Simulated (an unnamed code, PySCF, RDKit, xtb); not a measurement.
**CH3F4NW: ranking a sample of isomers**

Which of a sample of isomers of CH3F4NW is the most stable in the gas at 298.15 K, and what are its properties? The sample is small against all isomers, and the most stable one of this formula need not be in it. One structure proposed beforehand is put among the starts (marked given), to see whether the search confirms or beats it.

The funnel: GFN2-xTB relaxations, single points with a density functional, relaxations at PBE0-D4/def2-SVP, harmonic vibrations (at GFN2-xTB), and a last energy at a higher level. All values are calculated.

1 further run of the same task is left out (set aside as unsound or not needed).

## Step 1: Possible bonding patterns

Isomers were drawn by moving bonds and hydrogen atoms under normal valences; this is a sample, not all of them. O–O, O–halogen and N–halogen bonds and N–N–N chains are not drawn. That gives 1 candidate.

| label | SMILES | spin |
| --- | --- | --- |
| c387 | C[N]=[W]([F])([F])([F])[F] | singlet |

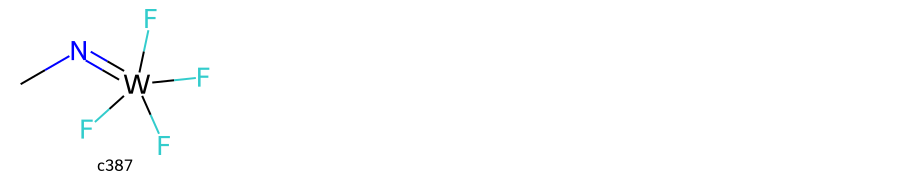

Structural formulas of the candidates.

Candidates are built by distance geometry, with a force field where one applies, in up to four conformers (letters a to d). 6 more come from a given structure, shaken or with two atoms exchanged.

## Step 2: Cheap relaxation of all starts

All 10 starts are relaxed the same way. One of them, c101 (given structure shaken), in full:

start.xyz

```xyz
10
c101
C      0.347484    -1.757120     0.468660
F     -1.751316     1.538463    -0.526273
F     -0.515492     2.961229    -1.041856
F     -1.135500     3.149799     0.921392
F      1.699334     1.898004    -0.260415
N      0.249623    -0.736109     1.734614
W      0.205834     1.129145     0.395313
H      0.196535    -0.993854    -1.583583
H      1.697912    -1.077184     0.516886
H      0.381839    -2.713494     0.028755
```

On the command line:

```sh
$ xtb start.xyz --gfn 2 --opt
```

Output, cut to the lines that bear on the results:

```text
* xtb version 6.7.1
[...]
          :  # basis functions                  37          :
[...]
          :  # electrons                        46          :
[...]
          :  Hamiltonian                  GFN2-xTB          :
[...]
          :  net charge                          0          :
          :  unpaired electrons                  0          :
[...]
   *** convergence criteria satisfied after 63 iterations ***
[...]
   *** GEOMETRY OPTIMIZATION CONVERGED AFTER 40 ITERATIONS ***
[...]
   *** convergence criteria satisfied after 3 iterations ***
[...]
         ::                     SUMMARY                     ::
         :::::::::::::::::::::::::::::::::::::::::::::::::::::
         :: total energy             -28.346415450040 Eh    ::
         :: gradient norm              0.000494583162 Eh/a0 ::
         :: HOMO-LUMO gap              2.375369495171 eV    ::
         ::.................................................::
         :: SCC energy               -28.446526762577 Eh    ::
         :: -> isotropic ES           -0.263171524994 Eh    ::
         :: -> anisotropic ES         -0.006120220837 Eh    ::
         :: -> anisotropic XC          0.009682458929 Eh    ::
         :: -> dispersion             -0.006831349987 Eh    ::
         :: repulsion energy           0.100111312537 Eh    ::
         :: add. restraining           0.000000000000 Eh    ::
         :: total charge              -0.000000000000 e     ::
         :::::::::::::::::::::::::::::::::::::::::::::::::::::
[...]
        23        2.0000           -0.4032960             -10.9742 (HOMO)
        24                         -0.3160028              -8.5989 (LUMO)
[...]
     #   Z          covCN         q      C6AA      α(0)
     1   6 C        2.766     0.076    26.284     8.396
     2   9 F        0.755    -0.377    13.242     4.298
     3   9 F        0.759    -0.438    14.017     4.422
     4   9 F        0.760    -0.453    14.217     4.454
     5   9 F        0.755    -0.377    13.241     4.298
     6   7 N        1.789    -0.331    29.404     8.032
     7  74 W        4.811     1.858   312.520    38.990
     8   1 H        0.896    -0.128     6.683     4.045
     9   1 H        0.923     0.086     1.922     2.168
    10   1 H        0.923     0.086     1.921     2.168
[...]
     #   Z sym  total        # sym  WBO       # sym  WBO       # sym  WBO
 ---------------------------------------------------------------------------
     1   6 C    3.938 --     6 N    1.982     9 H    0.927    10 H    0.927
     2   9 F    1.023 --     7 W    0.804
     3   9 F    0.953 --     7 W    0.763
     4   9 F    0.933 --     7 W    0.732
     5   9 F    1.024 --     7 W    0.804
     6   7 N    3.273 --     1 C    1.982     7 W    1.044
     7  74 W    5.091 --     6 N    1.044     8 H    0.814     5 F    0.804
                             2 F    0.804     3 F    0.763     4 F    0.732
     8   1 H    0.984 --     7 W    0.814
     9   1 H    0.991 --     1 C    0.927
    10   1 H    0.991 --     1 C    0.927
 ---------------------------------------------------------------------------
[...]
molecular dipole:
                 x           y           z       tot (Debye)
 q only:        0.730      -2.422      -0.439
   full:        0.504      -1.761       0.053       4.657
molecular quadrupole (traceless):
[...]
          | TOTAL ENERGY              -28.346415450040 Eh   |
          | GRADIENT NORM               0.000494583162 Eh/α |
          | HOMO-LUMO GAP               2.375369495171 eV   |
           -------------------------------------------------
[...]
```

## Step 3: The minima found

9 of the 10 relaxations converged; 5 ended on a minimum already found. 4 distinct structures remain:

| label | start | SMILES after | spin | energy (kcal/mol) | note |
| --- | --- | --- | --- | --- | --- |
| c101 | altered | [CH2][N][WH]([F])([F])([F])[F] ‡ | singlet | 0.0 |  |
| c387c | drawn | C[N]=[W]([F])([F])([F])[F] | singlet | 53.8 |  |
| c972 | altered | [FH].[F][WH2]1([F])([F])[C][N]1 ‡ | triplet | 113.9 | fell apart |
| c675 | altered | C[N]=[W]([F])([F])([F])[F] | triplet | 124.5 |  |

‡ marks the bonded skeleton alone, with all bonds drawn single: no Lewis structure was assigned that passes a check against the bond lengths.

GFN2-xTB has no spin polarisation, so it can't rank spin states and is rough for open shells.

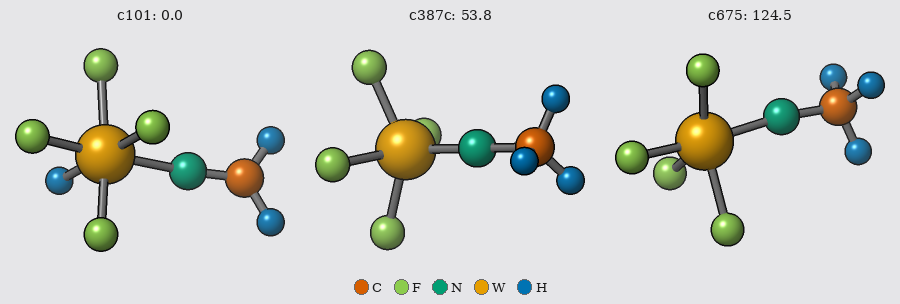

The 3 lowest minima that did not fall apart, with their GFN2-xTB energies in kcal/mol.

## Step 4: Second filter: single points

A choice of the minima (the low ones first, few conformers of a pattern, up to a cap) and the lowest that fell apart get a single point at r2SCAN-D4/def2-SVP on the tight-binding geometry. The lowest singlets are also tried as triplets at the same geometry (label ending in t). The first, c387c:

input.yaml

```yaml
crystal:
  periodic: [false, false, false]
  atoms:
    - {symbol: C, position_ang: [0.717226, 2.011581, -2.568779]}
    - {symbol: F, position_ang: [2.194919, -0.742584, 0.356308]}
    - {symbol: F, position_ang: [0.512119, -2.259382, -2.302360]}
    - {symbol: F, position_ang: [-0.150277, -1.371550, -0.095121]}
    - {symbol: F, position_ang: [2.857557, -1.632191, -1.850549]}
    - {symbol: "N", position_ang: [0.953076, 0.720266, -1.985099]}
    - {symbol: W, position_ang: [1.243811, -0.888010, -1.253403]}
    - {symbol: H, position_ang: [-0.269889, 2.043706, -3.040552]}
    - {symbol: H, position_ang: [1.472233, 2.231538, -3.330184]}
    - {symbol: H, position_ang: [0.760680, 2.791706, -1.802158]}
basis:
  gaussian:
    orbitals: def2-SVP
hamiltonian:
  xc: {name: r2SCAN}
  dispersion: d4
scf:
  lower_state_search: "off"
output: {orbitals: {seedname: orbitals}}
```

On the command line:

```sh
$ dft run input.yaml --threads 2 --pin off --max-ram 6090MiB --events-out events.jsonl --progress --plain --runs-dir runs
```

Output, cut to the lines that bear on the results:

```text
Warning: RAYON_NUM_THREADS=2 ignored (pool sized by the plan → 2); use --threads N
Functional definition: r2SCAN
  name "r2SCAN"
[...]
1403 factors; their error is unknown
[...]
mean field -15260.04351114 eV, -560.7962554054 hartree, gradient 2.9e-6 eV, S^2 0.000000; 0 other end points of the search recorded, 0 dependent functions left out
reference -15260.04353605 eV, -560.7962563208 hartree; 33, 33 occupied and 98, 98 virtual orbitals, 1403 factors
Total energy: -15260.09692232 eV, -560.7982182301 hartree
Checks for a lower state left out: stability, starts, cluster_reference, orbital_swaps, neighbouring_geometries, increment
```

Wall time 2.1 s (2 threads of Intel Xeon 6975P-C (Granite Rapids), shared host); peak memory 0.18 GiB.

Relative energies in kcal/mol, each column from its lowest structure that stays in one piece:

| label | SMILES | spin | GFN2-xTB | r2SCAN-D4/def2-SVP |
| --- | --- | --- | --- | --- |
| c387c | C[N]=[W]([F])([F])([F])[F] | singlet | 53.8 | 0.0 |
| c101 | [CH2][N][WH]([F])([F])([F])[F] ‡ | singlet | 0.0 | 68.9 |
| c675 | C[N]=[W]([F])([F])([F])[F] | triplet | 124.5 | 71.3 |
| c101t | [CH2][N][WH]([F])([F])([F])[F] ‡ | triplet | – | 105.2 |
| c972 | [FH].[F][WH2]1([F])([F])[C][N]1 ‡ | triplet | 113.9 | 219.9 |

‡ marks the bonded skeleton alone, with all bonds drawn single: no Lewis structure was assigned that passes a check against the bond lengths.

## Step 5: Refinement at PBE0-D4/def2-SVP

3 candidates are relaxed at PBE0-D4/def2-SVP (chosen among the lowest in one piece, with other spins of them). The first, c387c:

Changes to input.yaml since step 4:

```diff
@@ -8,3 +8,3 @@
     - {symbol: F, position_ang: [2.857557, -1.632191, -1.850549]}
-    - {symbol: "N", position_ang: [0.953076, 0.720266, -1.985099]}
+    - {symbol: N, position_ang: [0.953076, 0.720266, -1.985099]}
     - {symbol: W, position_ang: [1.243811, -0.888010, -1.253403]}
@@ -14,9 +14,5 @@
 basis:
-  gaussian:
-    orbitals: def2-SVP
-hamiltonian:
-  xc: {name: r2SCAN}
-  dispersion: d4
-scf:
-  lower_state_search: "off"
-output: {orbitals: {seedname: orbitals}}
+  gaussian: {orbitals: def2-SVP}
+hamiltonian: {xc: {name: PBE0}, dispersion: d4}
+scf: {lower_state_search: "off"}
+relax: {f_tol: 0.006}
```

On the command line:

```sh
$ dft run input.yaml --threads 2 --pin off --max-ram 6090MiB --events-out events.jsonl --progress --plain --runs-dir runs
```

Output, cut to the lines that bear on the results:

```text
Warning: RAYON_NUM_THREADS=2 ignored (pool sized by the plan → 2); use --threads N
[...]
Functional definition: PBE0
  name "PBE0"
[...]
1401 factors; integrals over basis functions are off by at most 2.4e-4 eV
[...]
mean field -15250.81388569 eV, -560.4570729260 hartree, gradient 4.0e-6 eV, S^2 0.000000; 0 other end points of the search recorded, 0 dependent functions left out
[...]
reference -15250.81394018 eV, -560.4570749285 hartree; 33, 33 occupied and 98, 98 virtual orbitals, 1401 factors
relax step   1: F+E_penalty+E_count = -15250.99714572 eV  Δ(F+E_penalty+E_count) = +0.000e0 eV  max|allowed force component| = 2.858e0 eV/Å  Δτ_max = 0.0000 Å  (19 SCF iters, accepted)
[...]
relax step   4: F+E_penalty+E_count = -15251.52464641 eV  Δ(F+E_penalty+E_count) = -3.043e-4 eV  max|allowed force component| = 4.077e-2 eV/Å  Δτ_max = 0.0032 Å  (24 SCF iters, accepted)
[...]
Atom 1 at     2.196139    -0.544924     0.330657 Å, force    -0.000245    -0.000341    -0.000937 eV/Å
Atom 2 at     0.449060    -2.119362    -2.429751 Å, force     0.000258     0.000526     0.000851 eV/Å
Atom 3 at    -0.237443    -1.203805    -0.135615 Å, force     0.001109    -0.000301    -0.000888 eV/Å
Atom 4 at     2.883550    -1.460449    -1.964723 Å, force    -0.001172     0.000533     0.000779 eV/Å
Atom 5 at     0.968879     0.608540    -1.931384 Å, force     0.000395    -0.003149     0.001548 eV/Å
Atom 6 at     1.247717    -0.921007    -1.236600 Å, force    -0.000458     0.001738    -0.000735 eV/Å
Atom 7 at    -0.251845     1.910334    -2.985006 Å, force    -0.000452    -0.001051     0.000087 eV/Å
Atom 8 at     1.506138     2.092294    -3.273823 Å, force     0.000856    -0.000958    -0.000155 eV/Å
Atom 9 at     0.787743     2.663492    -1.736211 Å, force     0.000291    -0.000523     0.001024 eV/Å
Dipole moment:    -0.125180     0.697822    -0.317260 e Å
Checks for a lower state left out: stability, starts, cluster_reference, orbital_swaps, neighbouring_geometries, increment
```

Wall time 15 s (2 threads of Intel Xeon 6975P-C (Granite Rapids), shared host); peak memory 0.3 GiB.

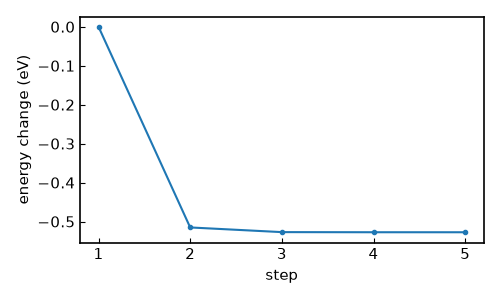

Energy along the run, all evaluated steps.

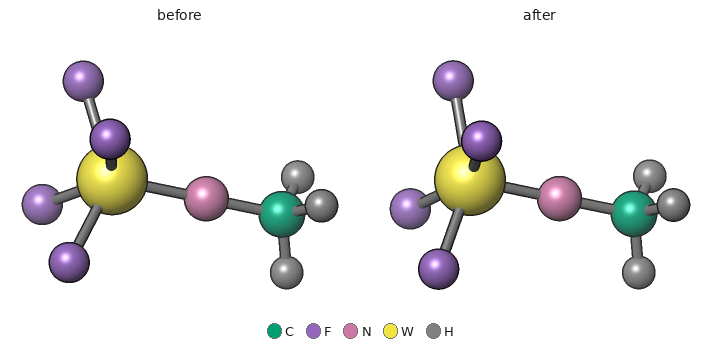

Before and after, at one scale.

After the run. Bond lengths: C1–N6 1.415 Å, F2–W7 1.870 Å, F3–W7 1.870 Å, F4–W7 1.870 Å, F5–W7 1.870 Å, N6–W7 1.703 Å, C1–H8 1.102 Å, C1–H9 1.102 Å, C1–H10 1.102 Å. Some angles: C1–N6–W7 179.8°, F2–W7–F3 151.7°, F2–W7–F4 86.5°, F2–W7–F5 86.6°, F2–W7–N6 104.1°, F3–W7–F4 86.5°, F3–W7–F5 86.6°, F3–W7–N6 104.2°, F4–W7–F5 151.7°, F4–W7–N6 104.2°.

## Step 6: After refinement

| label | spin | r2SCAN-D4/def2-SVP (kcal/mol) | PBE0-D4/def2-SVP, relaxed (kcal/mol) | time |
| --- | --- | --- | --- | --- |
| c387c | singlet | 0.0 | 0.0 | 15 s |
| c101 | singlet | 68.9 | 52.8 | 33 s |
| c675 | triplet | 71.3 | 71.3 | 2.8 min |

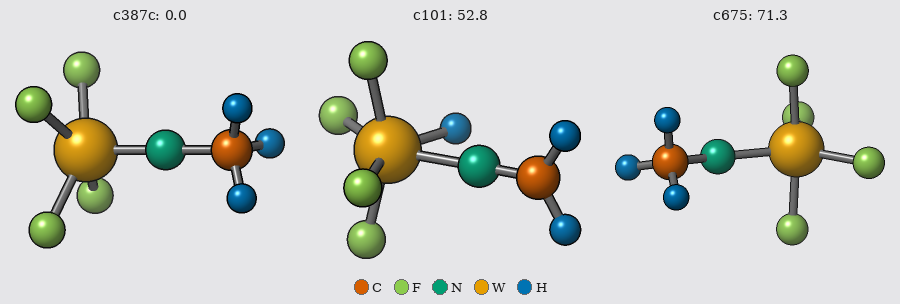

The relaxed structures, with energies at PBE0-D4/def2-SVP in kcal/mol.

## Step 7: Harmonic analysis of the finalists

The lowest few in one piece go on as finalists. In this search the thermal terms come from GFN2-xTB at its own nearest minimum. The first, c387c:

start.xyz

```xyz
10
c387c
C      0.741517     1.879968    -2.509439
F      2.196139    -0.544924     0.330657
F      0.449060    -2.119362    -2.429751
F     -0.237443    -1.203805    -0.135615
F      2.883550    -1.460449    -1.964723
N      0.968879     0.608540    -1.931384
W      1.247717    -0.921007    -1.236600
H     -0.251845     1.910334    -2.985006
H      1.506138     2.092294    -3.273823
H      0.787743     2.663492    -1.736211
```

On the command line:

```sh
$ xtb start.xyz --gfn 2 --ohess tight
```

Output, cut to the lines that bear on the results:

```text
* xtb version 6.7.1
[...]
          :  # basis functions                  37          :
[...]
          :  # electrons                        46          :
[...]
          :  Hamiltonian                  GFN2-xTB          :
[...]
          :  net charge                          0          :
          :  unpaired electrons                  0          :
[...]
   *** convergence criteria satisfied after 24 iterations ***
[...]
   *** GEOMETRY OPTIMIZATION CONVERGED AFTER 7 ITERATIONS ***
[...]
   *** convergence criteria satisfied after 3 iterations ***
[...]
         ::                     SUMMARY                     ::
         :::::::::::::::::::::::::::::::::::::::::::::::::::::
         :: total energy             -28.260723629409 Eh    ::
         :: gradient norm              0.000071602938 Eh/a0 ::
         :: HOMO-LUMO gap              2.644454479177 eV    ::
         ::.................................................::
         :: SCC energy               -28.359723589989 Eh    ::
         :: -> isotropic ES           -0.137138008405 Eh    ::
         :: -> anisotropic ES         -0.000322551087 Eh    ::
         :: -> anisotropic XC          0.006189086177 Eh    ::
         :: -> dispersion             -0.006048066437 Eh    ::
         :: repulsion energy           0.098999960579 Eh    ::
         :: add. restraining           0.000000000000 Eh    ::
         :: total charge              -0.000000000000 e     ::
         :::::::::::::::::::::::::::::::::::::::::::::::::::::
[...]
        23        2.0000           -0.4026065             -10.9555 (HOMO)
        24                         -0.3054244              -8.3110 (LUMO)
[...]
molecular dipole:
                 x           y           z       tot (Debye)
 q only:       -0.284       1.562      -0.710
   full:       -0.111       0.613      -0.279       1.736
molecular quadrupole (traceless):
[...]
          | TOTAL ENERGY              -28.260723629426 Eh   |
          | TOTAL ENTHALPY            -28.202608383785 Eh   |
          | TOTAL FREE ENERGY         -28.251027927513 Eh   |
          | GRADIENT NORM               0.000071599786 Eh/α |
[...]
```

## Step 8: Thermal terms of the finalists

As xtb prints them, at 298.15 K, with its own treatment of low modes:

| label | SMILES | spin | lowest mode (cm⁻¹) | zero-point (kcal/mol) | G − E (kcal/mol) |
| --- | --- | --- | --- | --- | --- |
| c387c | C[N]=[W]([F])([F])([F])[F] | singlet | 9i | 29.4 | 6.1 |
| c101 | [CH2][N][WH]([F])([F])([F])[F] ‡ | singlet | 57 | 25.6 | 2.6 |
| c675 | C[N]=[W]([F])([F])([F])[F] | triplet | 34 | 27.6 | 3.9 |

‡ marks the bonded skeleton alone, with all bonds drawn single: no Lewis structure was assigned that passes a check against the bond lengths.

c387c keeps an imaginary mode, a small one that points to a nearly free motion; the harmonic terms are rough for it.

## Step 9: The final energy

Single points at CCSD(T)/def2-SVP + MP2/def2-TZVPP - MP2/def2-SVP on the refined geometries decide the order.

c387c, CCSD(T)/def2-SVP:

input.yaml

```yaml
basis:
  gaussian: {orbitals: def2-SVP}
crystal:
  periodic: [false, false, false]
  atoms:
    - {symbol: C, position_ang: [0.741517, 1.879968, -2.509439]}
    - {symbol: F, position_ang: [2.196139, -0.544924, 0.330657]}
    - {symbol: F, position_ang: [0.449060, -2.119362, -2.429751]}
    - {symbol: F, position_ang: [-0.237443, -1.203805, -0.135615]}
    - {symbol: F, position_ang: [2.883550, -1.460449, -1.964723]}
    - {symbol: "N", position_ang: [0.968879, 0.608540, -1.931384]}
    - {symbol: W, position_ang: [1.247717, -0.921007, -1.236600]}
    - {symbol: H, position_ang: [-0.251845, 1.910334, -2.985006]}
    - {symbol: H, position_ang: [1.506138, 2.092294, -3.273823]}
    - {symbol: H, position_ang: [0.787743, 2.663492, -1.736211]}
total_charge: 0
correlation: {method: ccsd_t, frozen_orbitals: {W: 0, F: 1, "N": 1, H: 0, C: 1}}
```

On the command line:

```sh
$ dft run input.yaml --threads 2 --pin off --max-ram 6090MiB --events-out events.jsonl --progress --plain --runs-dir runs
```

Output, cut to the lines that bear on the results:

```text
Warning: RAYON_NUM_THREADS=2 ignored (pool sized by the plan → 2); use --threads N
Functional definition: HF
  name "HF"
[...]
1265 factors; integrals over basis functions are off by at most 1.4e-3 eV
[...]
mean field -15183.46149797 eV, -557.9819183307 hartree, gradient 1.8e-6 eV, S^2 0.000000; 0 other end points of the search recorded, 0 dependent functions left out
6 core orbitals not correlated: weight in the atoms' cores, before any rotation towards them, 1.000 or more for the frozen orbitals, at most 0.000 for the correlated occupied ones
reference -15183.46149797 eV, -557.9819183307 hartree; 27, 27 occupied and 98, 98 virtual orbitals, 1265 factors
second order -39.14289003 eV of doubles, -0.00000000 eV of singles
cycle   1  -36.54846336 eV  change     2.6e0 eV  update   2.6e-1
[...]
cycle  11  -38.35090003 eV  change    4.3e-5 eV  update   1.0e-5
perturbative correction -1.33153323 eV, -0.0489329435 hartree
Total energy: -15223.14393123 eV, -559.4402208552 hartree
```

Wall time 25 s (2 threads of Intel Xeon 6975P-C (Granite Rapids), shared host); peak memory 1.2 GiB.

## Step 10: c387c at MP2/def2-TZVPP

Changes to input.yaml since step 9:

```diff
@@ -1,3 +1 @@
-basis:
-  gaussian: {orbitals: def2-SVP}
 crystal:
@@ -15,3 +13,7 @@
     - {symbol: H, position_ang: [0.787743, 2.663492, -1.736211]}
-total_charge: 0
-correlation: {method: ccsd_t, frozen_orbitals: {W: 0, F: 1, "N": 1, H: 0, C: 1}}
+basis:
+  gaussian:
+    orbitals: def2-TZVPP
+correlation:
+  method: mp2
+  frozen_orbitals: {W: 0, F: 1, "N": 1, H: 0, C: 1}
```

On the command line:

```sh
$ dft run input.yaml --threads 2 --pin off --max-ram 6090MiB --events-out events.jsonl --progress --plain --runs-dir runs
```

Output:

```text
Warning: RAYON_NUM_THREADS=2 ignored (pool sized by the plan → 2); use --threads N
[... 2 set-up lines as earlier in the session ...]
  exchange = exact_x
  correlation = 0
1835 factors; integrals over basis functions are off by at most 1.0e-3 eV
mean field evaluation 1: about -15189.5576 eV, gradient 8.1e1 eV
mean field evaluation 2: about -15189.8414 eV, gradient 8.1e1 eV
mean field evaluation 4: about -15200.8953 eV, gradient 1.3e1 eV
mean field evaluation 8: about -15201.2419 eV, gradient 1.1e0 eV
mean field -15201.24480544 eV, -558.6354428260 hartree, gradient 7.0e-6 eV, S^2 0.000000; 0 other end points of the search recorded, 0 dependent functions left out
6 core orbitals not correlated: weight in the atoms' cores, before any rotation towards them, 1.000 or more for the frozen orbitals, at most 0.000 for the correlated occupied ones
reference -15201.24480544 eV, -558.6354428260 hartree; 27, 27 occupied and 251, 251 virtual orbitals, 1835 factors
second order -51.47376568 eV of doubles, -0.00000000 eV of singles
Total energy: -15252.71857111 eV, -560.5270688244 hartree
```

It took 7.8 s on 2 threads of Intel Xeon 6975P-C (Granite Rapids), shared host; peak memory 0.83 GiB.

(Continued in part 2 of 2.)
